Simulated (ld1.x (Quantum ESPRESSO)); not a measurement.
# Pseudopotential generation for lutetium: TM, PBEsol, part 2 of 2

Aim: build the potential from the settings below, then test how well it stands in for the atom: other configurations, scattering, ghost states and the plane-wave cutoff that it needs.

ld1.x (Quantum ESPRESSO) 7.5; PBEsol, scalar-relativistic. The steps go on from the part before.

## (3) Testing the new file in other configurations

File Lu.test.in:

```
 &input
   title='Lu', zed=71., rel=1, dft='PBESOL', iswitch=2,
   config='[Xe] 4f14 5d1 6s2 6p0'
 /
 &test
   file_pseudo='Lu.UPF', nconf=8,
   configts(1)='4f14 5s2 5p6 5d1 6s2 6p0',
   configts(2)='4f14 5s2 5p6 5d1 6s1 6p0',
   configts(3)='4f14 5s2 5p6 5d1 6s0 6p0',
   configts(4)='4f14 5s2 5p6 5d0 6s0 6p0',
   configts(5)='4f14 5s2 5p6 5d0 6s2 6p0',
   configts(6)='4f14 5s2 5p6 5d1 6s1 6p1',
   configts(7)='4f13 5s2 5p6 5d2 6s1 6p0',
   configts(8)='4f14 5s2 5p6 5d1.5 6s1.5 6p0'
 /
```

Run with:

```bash
$ ld1.x < Lu.test.in > Lu.test.out
```

Lu.test.out, the pseudopotential blocks:

```text
     ---------------------- Testing the pseudopotential ----------------------

     Lu
     scalar relativistic calculation

     atomic number is 71.00   valence charge is 25.00
     dft =PBESOL   lsd =0 sic =0 latt =0  beta=0.20 tr2=1.0E-14
     mesh =1271 r(mesh) = 100.71756 xmin = -7.00 dx = 0.01250

     n l     nl             e AE (Ry)        e PS (Ry)    De AE-PS (Ry)
     4 3     4F   1(14.00)       -0.70939       -0.70939       -0.00000
     1 0     5S   1( 2.00)       -4.48969       -4.48976        0.00008
     2 1     5P   1( 6.00)       -2.32834       -2.32834        0.00000
     3 2     5D   1( 1.00)       -0.12991       -0.12990       -0.00000
     2 0     6S   1( 2.00)       -0.34365       -0.34613        0.00248
     3 1     6P   1( 0.00)       -0.09697       -0.09927        0.00230

     eps = 4.4E-15  iter = 17

     Etot =  -29117.769752 Ry,  -14558.884876 Ha, -396167.439666 eV
     Etotps =  -646.299823 Ry,    -323.149912 Ha,   -8793.357063 eV

     Ekin =     593.651617 Ry,     296.825808 Ha,    8077.041717 eV
     Encl =   -1214.245504 Ry,    -607.122752 Ha,  -16520.651704 eV
     Ehrt =     511.580503 Ry,     255.790251 Ha,    6960.407329 eV
     Ecxc =    -177.161483 Ry,     -88.580742 Ha,   -2410.404772 eV
     (Ecc =    -109.170310 Ry,     -54.585155 Ha,   -1485.337730 eV)
     Epseu=    -360.124956 Ry,    -180.062478 Ha,   -4899.749632 eV

     ---------------------- End of pseudopotential test ----------------------

     ---------------------- Testing the pseudopotential ----------------------

     Lu
     scalar relativistic calculation

     atomic number is 71.00   valence charge is 25.00
     dft =PBESOL   lsd =0 sic =0 latt =0  beta=0.20 tr2=1.0E-14
     mesh =1271 r(mesh) = 100.71756 xmin = -7.00 dx = 0.01250

     n l     nl             e AE (Ry)        e PS (Ry)    De AE-PS (Ry)
     4 3     4F   1(14.00)       -1.20411       -1.21801        0.01391  !
     1 0     5S   1( 2.00)       -4.98515       -4.99772        0.01257  !
     2 1     5P   1( 6.00)       -2.82377       -2.83570        0.01194  !
     3 2     5D   1( 1.00)       -0.58079       -0.59726        0.01647  !
     2 0     6S   1( 1.00)       -0.75168       -0.77861        0.02693  !
     3 1     6P   1( 0.00)       -0.44006       -0.47115        0.03109  !

     eps = 8.3E-15  iter = 16

     Etot =  -29117.226674 Ry,  -14558.613337 Ha, -396160.050714 eV
     Etotps =  -645.743024 Ry,    -322.871512 Ha,   -8785.781425 eV
     dEtot_ae =       0.543078 Ry
     dEtot_ps =       0.556799 Ry,   Delta E=      -0.013721 Ry

     Ekin =     593.847287 Ry,     296.923643 Ha,    8079.703943 eV
     Encl =   -1201.596170 Ry,    -600.798085 Ha,  -16348.548752 eV
     Ehrt =     499.226354 Ry,     249.613177 Ha,    6792.320571 eV
     Ecxc =    -176.760515 Ry,     -88.380257 Ha,   -2404.949321 eV
     (Ecc =    -109.170310 Ry,     -54.585155 Ha,   -1485.337730 eV)
     Epseu=    -360.459980 Ry,    -180.229990 Ha,   -4904.307867 eV

     ---------------------- End of pseudopotential test ----------------------

     ---------------------- Testing the pseudopotential ----------------------

     Lu
     scalar relativistic calculation

     atomic number is 71.00   valence charge is 25.00
     dft =PBESOL   lsd =0 sic =0 latt =0  beta=0.20 tr2=1.0E-14
     mesh =1271 r(mesh) = 100.71756 xmin = -7.00 dx = 0.01250

     n l     nl             e AE (Ry)        e PS (Ry)    De AE-PS (Ry)
     4 3     4F   1(14.00)       -1.78859       -1.81525        0.02666  !
     1 0     5S   1( 2.00)       -5.57150       -5.59455        0.02305  !
     2 1     5P   1( 6.00)       -3.40712       -3.42941        0.02229  !
     3 2     5D   1( 1.00)       -1.10342       -1.13976        0.03633  !
     2 0     6S   1( 0.00)       -1.19811       -1.26327        0.06515  !
     3 1     6P   1( 0.00)       -0.82259       -0.90194        0.07935  !

     eps = 6.3E-16  iter = 10

     Etot =  -29116.254984 Ry,  -14558.127492 Ha, -396146.830207 eV
     Etotps =  -644.725401 Ry,    -322.362701 Ha,   -8771.935955 eV
     dEtot_ae =       1.514767 Ry
     dEtot_ps =       1.574422 Ry,   Delta E=      -0.059655 Ry

     Ekin =     594.092778 Ry,     297.046389 Ha,    8083.044028 eV
     Encl =   -1186.717723 Ry,    -593.358862 Ha,  -16146.117164 eV
     Ehrt =     485.264046 Ry,     242.632023 Ha,    6602.353690 eV
     Ecxc =    -176.307285 Ry,     -88.153643 Ha,   -2398.782816 eV
     (Ecc =    -109.170310 Ry,     -54.585155 Ha,   -1485.337730 eV)
     Epseu=    -361.057217 Ry,    -180.528608 Ha,   -4912.433693 eV

     ---------------------- End of pseudopotential test ----------------------

     ---------------------- Testing the pseudopotential ----------------------

     Lu
     scalar relativistic calculation

     atomic number is 71.00   valence charge is 25.00
     dft =PBESOL   lsd =0 sic =0 latt =0  beta=0.20 tr2=1.0E-14
     mesh =1271 r(mesh) = 100.71756 xmin = -7.00 dx = 0.01250

     n l     nl             e AE (Ry)        e PS (Ry)    De AE-PS (Ry)
     4 3     4F   1(14.00)       -2.66486       -2.67866        0.01380  !
     1 0     5S   1( 2.00)       -6.45114       -6.46665        0.01550  !
     2 1     5P   1( 6.00)       -4.26410       -4.28021        0.01610  !
     3 2     5D   1( 0.00)       -1.84020       -1.87617        0.03597  !
     2 0     6S   1( 0.00)       -1.78754       -1.87056        0.08302  !
     3 1     6P   1( 0.00)       -1.32074       -1.43963        0.11888  !

     eps = 1.6E-15  iter = 10

     Etot =  -29114.792117 Ry,  -14557.396059 Ha, -396126.926885 eV
     Etotps =  -643.226191 Ry,    -321.613096 Ha,   -8751.538169 eV
     dEtot_ae =       2.977634 Ry
     dEtot_ps =       3.073632 Ry,   Delta E=      -0.095998 Ry

     Ekin =     593.540373 Ry,     296.770187 Ha,    8075.528174 eV
     Encl =   -1164.948598 Ry,    -582.474299 Ha,  -15849.933128 eV
     Ehrt =     465.777078 Ry,     232.888539 Ha,    6337.219985 eV
     Ecxc =    -175.630605 Ry,     -87.815303 Ha,   -2389.576120 eV
     (Ecc =    -109.170310 Ry,     -54.585155 Ha,   -1485.337730 eV)
     Epseu=    -361.964439 Ry,    -180.982220 Ha,   -4924.777079 eV

     ---------------------- End of pseudopotential test ----------------------

     ---------------------- Testing the pseudopotential ----------------------

     Lu
     scalar relativistic calculation

     atomic number is 71.00   valence charge is 25.00
     dft =PBESOL   lsd =0 sic =0 latt =0  beta=0.20 tr2=1.0E-14
     mesh =1271 r(mesh) = 100.71756 xmin = -7.00 dx = 0.01250

     n l     nl             e AE (Ry)        e PS (Ry)    De AE-PS (Ry)
     4 3     4F   1(14.00)       -1.36254       -1.36426        0.00172
     1 0     5S   1( 2.00)       -5.14751       -5.15347        0.00596  !
     2 1     5P   1( 6.00)       -2.97454       -2.98013        0.00559  !
     3 2     5D   1( 0.00)       -0.67874       -0.68742        0.00868  !
     2 0     6S   1( 2.00)       -0.81487       -0.83037        0.01550  !
     3 1     6P   1( 0.00)       -0.48164       -0.50235        0.02071  !

     eps = 9.6E-16  iter = 13

     Etot =  -29117.380763 Ry,  -14558.690382 Ha, -396162.147209 eV
     Etotps =  -645.906077 Ry,    -322.953039 Ha,   -8787.999876 eV
     dEtot_ae =       0.388988 Ry
     dEtot_ps =       0.393746 Ry,   Delta E=      -0.004758 Ry

     Ekin =     593.144719 Ry,     296.572360 Ha,    8070.145029 eV
     Encl =   -1197.780996 Ry,    -598.890498 Ha,  -16296.640664 eV
     Ehrt =     495.794659 Ry,     247.897330 Ha,    6745.629986 eV
     Ecxc =    -176.636891 Ry,     -88.318446 Ha,   -2403.267340 eV
     (Ecc =    -109.170310 Ry,     -54.585155 Ha,   -1485.337730 eV)
     Epseu=    -360.427568 Ry,    -180.213784 Ha,   -4903.866887 eV

     ---------------------- End of pseudopotential test ----------------------

     ---------------------- Testing the pseudopotential ----------------------

     Lu
     scalar relativistic calculation

     atomic number is 71.00   valence charge is 25.00
     dft =PBESOL   lsd =0 sic =0 latt =0  beta=0.20 tr2=1.0E-14
     mesh =1271 r(mesh) = 100.71756 xmin = -7.00 dx = 0.01250

     n l     nl             e AE (Ry)        e PS (Ry)    De AE-PS (Ry)
     4 3     4F   1(14.00)       -0.81723       -0.80966       -0.00757  !
     1 0     5S   1( 2.00)       -4.59885       -4.59101       -0.00784  !
     2 1     5P   1( 6.00)       -2.43662       -2.42899       -0.00763  !
     3 2     5D   1( 1.00)       -0.21088       -0.20730       -0.00358
     2 0     6S   1( 1.00)       -0.40573       -0.40717        0.00144
     3 1     6P   1( 1.00)       -0.14562       -0.14303       -0.00259

     eps = 5.1E-15  iter = 18

     Etot =  -29117.516330 Ry,  -14558.758165 Ha, -396163.991689 eV
     Etotps =  -646.044203 Ry,    -323.022102 Ha,   -8789.879173 eV
     dEtot_ae =       0.253422 Ry
     dEtot_ps =       0.255620 Ry,   Delta E=      -0.002199 Ry

     Ekin =     593.884305 Ry,     296.942153 Ha,    8080.207609 eV
     Encl =   -1211.758424 Ry,    -605.879212 Ha,  -16486.813255 eV
     Ehrt =     509.160499 Ry,     254.580250 Ha,    6927.481505 eV
     Ecxc =    -177.059197 Ry,     -88.529599 Ha,   -2409.013102 eV
     (Ecc =    -109.170310 Ry,     -54.585155 Ha,   -1485.337730 eV)
     Epseu=    -360.271387 Ry,    -180.135693 Ha,   -4901.741931 eV

     ---------------------- End of pseudopotential test ----------------------

     ---------------------- Testing the pseudopotential ----------------------

     Lu
     scalar relativistic calculation

     atomic number is 71.00   valence charge is 25.00
     dft =PBESOL   lsd =0 sic =0 latt =0  beta=0.20 tr2=1.0E-14
     mesh =1271 r(mesh) = 100.71756 xmin = -7.00 dx = 0.01250

     n l     nl             e AE (Ry)        e PS (Ry)    De AE-PS (Ry)
     4 3     4F   1(13.00)       -1.74294       -1.76615        0.02321  !
     1 0     5S   1( 2.00)       -5.29953       -5.30571        0.00618  !
     2 1     5P   1( 6.00)       -3.07172       -3.08960        0.01788  !
     3 2     5D   1( 2.00)       -0.68536       -0.69371        0.00834  !
     2 0     6S   1( 1.00)       -0.79736       -0.82192        0.02455  !
     3 1     6P   1( 0.00)       -0.46204       -0.49512        0.03308  !

     eps = 3.2E-15  iter = 13

     Etot =  -29116.387206 Ry,  -14558.193603 Ha, -396148.629168 eV
     Etotps =  -644.900757 Ry,    -322.450379 Ha,   -8774.321800 eV
     dEtot_ae =       1.382546 Ry
     dEtot_ps =       1.399066 Ry,   Delta E=      -0.016520 Ry

     Ekin =     575.842283 Ry,     287.921141 Ha,    7834.733386 eV
     Encl =   -1188.255414 Ry,    -594.127707 Ha,  -16167.038516 eV
     Ehrt =     489.362768 Ry,     244.681384 Ha,    6658.119646 eV
     Ecxc =    -175.559940 Ry,     -87.779970 Ha,   -2388.614673 eV
     (Ecc =    -109.170310 Ry,     -54.585155 Ha,   -1485.337730 eV)
     Epseu=    -346.290454 Ry,    -173.145227 Ha,   -4711.521644 eV

     ---------------------- End of pseudopotential test ----------------------

     ---------------------- Testing the pseudopotential ----------------------

     Lu
     scalar relativistic calculation

     atomic number is 71.00   valence charge is 25.00
     dft =PBESOL   lsd =0 sic =0 latt =0  beta=0.20 tr2=1.0E-14
     mesh =1271 r(mesh) = 100.71756 xmin = -7.00 dx = 0.01250

     n l     nl             e AE (Ry)        e PS (Ry)    De AE-PS (Ry)
     4 3     4F   1(14.00)       -0.66936       -0.67178        0.00242
     1 0     5S   1( 2.00)       -4.44776       -4.44843        0.00067
     2 1     5P   1( 6.00)       -2.28985       -2.29044        0.00059
     3 2     5D   1( 1.50)       -0.11143       -0.11252        0.00109
     2 0     6S   1( 1.50)       -0.33319       -0.33766        0.00447
     3 1     6P   1( 0.00)       -0.09456       -0.09760        0.00304

     eps = 4.4E-15  iter = 17

     Etot =  -29117.660890 Ry,  -14558.830445 Ha, -396165.958528 eV
     Etotps =  -646.189378 Ry,    -323.094689 Ha,   -8791.854378 eV
     dEtot_ae =       0.108862 Ry
     dEtot_ps =       0.110445 Ry,   Delta E=      -0.001584 Ry

     Ekin =     593.937325 Ry,     296.968662 Ha,    8080.928977 eV
     Encl =   -1215.234836 Ry,    -607.617418 Ha,  -16534.112247 eV
     Ehrt =     512.477334 Ry,     256.238667 Ha,    6972.609340 eV
     Ecxc =    -177.188100 Ry,     -88.594050 Ha,   -2410.766911 eV
     (Ecc =    -109.170310 Ry,     -54.585155 Ha,   -1485.337730 eV)
     Epseu=    -360.181101 Ry,    -180.090551 Ha,   -4900.513535 eV

     ---------------------- End of pseudopotential test ----------------------
```

Energies count from the reference configuration 4f14 5s2 5p6 5d1 6s2 6p0; the error is all-electron less pseudo.

```tsv
valence configuration	charge	ΔE all-electron (eV)	error AE − PS (meV)
4f14 5s2 5p6 5d1 6s1 6p0	+1	7.389	-187
4f14 5s2 5p6 5d1 6s0 6p0	+2	20.609	-812
4f14 5s2 5p6 5d0 6s0 6p0	+3	40.513	-1306
4f14 5s2 5p6 5d0 6s2 6p0	+1	5.292	-65
4f14 5s2 5p6 5d1 6s1 6p1	0	3.448	-30
4f13 5s2 5p6 5d2 6s1 6p0	+1	18.810	-225
4f14 5s2 5p6 5d1.5 6s1.5 6p0	0	1.481	-22
```

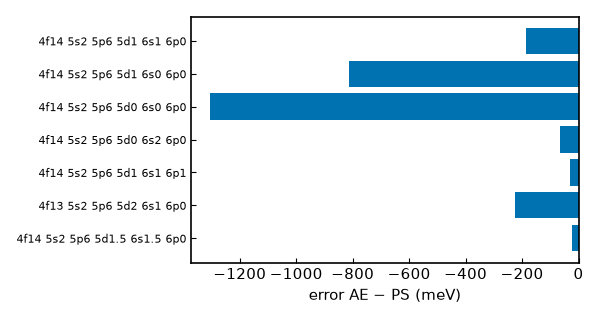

Error of the potential in each test configuration.

## (4) Logarithmic derivatives

Taken from the files of the generation run. The phase is arctan(r·u′/u) with u = r·R, unwrapped, with energies in Ry. A pole is an energy at which the radial function vanishes at the test radius. The pseudo phase is shifted by a multiple of π to meet the all-electron one at the reference energy. Levels narrower than the energy grid can be missing from the poles. The last column is the largest difference on the grid between −1 and +1 Ry.

| channel | radius (bohr) | reference (Ry) | poles AE | poles PS | window around the reference with phases within 0.05 rad (Ry) | largest difference near zero (rad) |
| --- | --- | --- | --- | --- | --- | --- |
| s | 2.30 | -4.49 | -4.32 | -4.32, 4.88 | below 0.6 | 0.057 |
| p | 2.30 | -2.33 | -1.87 | -1.88 | below 1.1 | 0.030 |
| d | 2.30 | -0.13 | 1.52 | 1.50 | below 4.2 | 0.001 |
| f | 2.30 | -0.71 | -0.66 | -0.66 | below 1.9 | 0.007 |

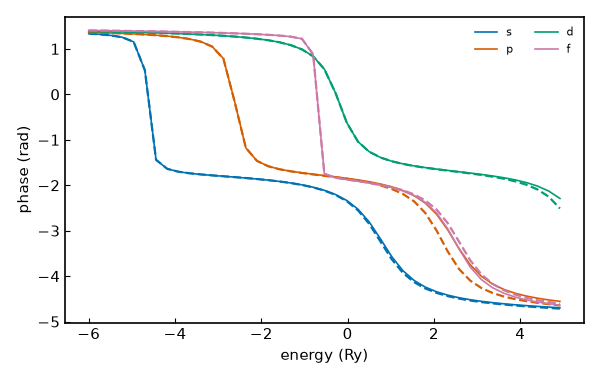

All-electron (solid) and pseudo (dashed) phases against energy.

## (5) Plane-wave convergence, by spherical Bessel functions

A separate test, outside the generator: the pseudo-atom's Hamiltonian at the reference potential is diagonalised in spherical Bessel functions j_l(qr) that vanish at 20 bohr, with q² up to the cutoff.

All-electron valence levels (Ry): 5s -4.4897, 6s -0.3437, 5p -2.3283, 6p -0.0970, 5d -0.1299, 4f -0.7094. The lowest levels of each channel (Ry) by cutoff; the last column sums, over occupied levels, occupation times the distance from the level at 400 Ry. A positive value at high cutoff is not a bound level.

```csv
cutoff (Ry),s #1,s #2,p #1,p #2,d #1,f #1,Σ f·Δε (mRy)
8,-3.7435,-0.2868,-2.0461,-0.0776,-0.0502,0.0987,14690.6
25,-4.3243,-0.3287,-2.3276,-0.0992,-0.1293,0.0987,11676.9
50,-4.4495,-0.3408,-2.3283,-0.0992,-0.1299,0.0987,11397.4
100,-4.4867,-0.3458,-2.3283,-0.0993,-0.1299,0.0987,11312.9
180,-4.4895,-0.3461,-2.3283,-0.0993,-0.1299,-0.2769,6048.9
400,-4.4897,-0.3461,-2.3283,-0.0993,-0.1299,-0.7089,0.0
```

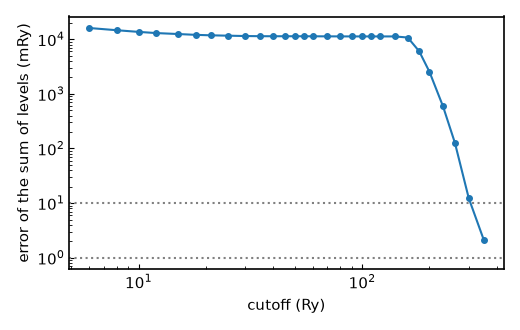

Occupation-weighted error of the valence levels against the cutoff; the dotted lines mark 10 and 1 mRy.

The sum stays within 10 mRy only somewhere over 300 Ry and within 1 mRy only somewhere over 300 Ry. The sum leaves out empty levels, which can need more. Ghost test: no level below the all-electron spectrum of its channel (s, p, d, f tested).

## (6) Results

This closing draws on all 2 parts.

| quantity | value |
| --- | --- |
| cutoffs for 10 and 1 mRy, occupied levels | over 300 Ry and over 300 Ry |
| bound ghosts | none found |
| largest miss of a reference level | 34 meV (6s) |
| largest test error (AE − PS) | -1306 meV, for 4f14 5s2 5p6 5d0 6s0 6p0 |
| largest phase difference near zero energy, channels read | 0.057 rad |

In words: Already in the reference configuration the 6s level is off by 34 meV; it has no partial wave or projector of its own. The worst unpolarised test, 4f14 5s2 5p6 5d0 6s0 6p0, is off by 1306 meV on 40.5 eV; by total energies transferability rates as poor. It counts as very hard, with over 300 Ry needed at the looser tolerance. The slowest occupied level is 4f: taken alone it needs 300 Ry to come within 1 mRy, against 160 Ry for 5s. No bound ghost shows below the valence levels. Near zero energy the largest phase difference among the channels read is 0.06 rad, in the s channel. These are tests on the free atom; a crystal test is still owed.

Cost: the calculation behind this took 2.6 s of wall time on one thread of Arm Neoverse V1. The machine was shared with other jobs.
